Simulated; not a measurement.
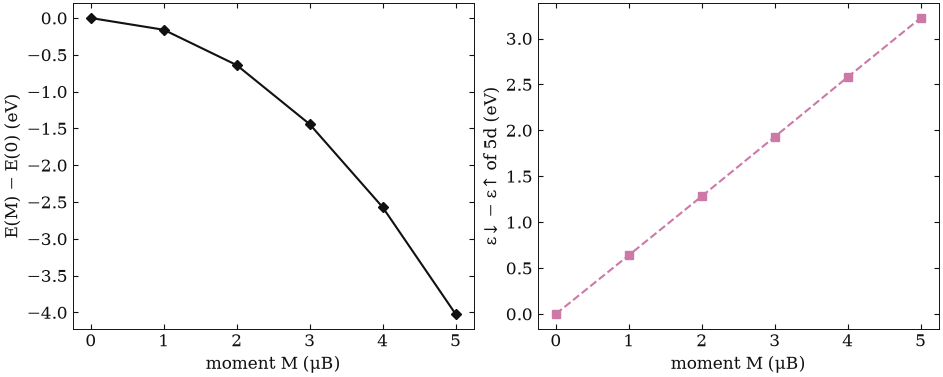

For Re⁺ in [Xe] 4f14 5d5 6s1, the spin moment of the 5d shell is fixed at a series of values. Level of theory: non-relativistic Kohn-Sham, PBE, spin-polarised, spherical densities, point nucleus. Computed with the in-house radial solver. The plot shows the energy and the exchange splitting.

### What is the spin-polarisation energy, and which exchange integral follows?

The energy falls with the moment, to −4.02 eV at M = 5 μB, the largest moment run, in line with Hund's first rule (at fractional spins the functional's fractional-spin error adds to the fall). A fit E = −I M²/4 gives an exchange integral I of about 0.64 eV, and the exchange splitting grows nearly in proportion to M, to 3.22 eV (0.64 eV per μB).

Timing: 6 timed runs behind this took 0.32 to 0.33 s of wall time each (median 0.33 s), on one thread (processor not recorded).
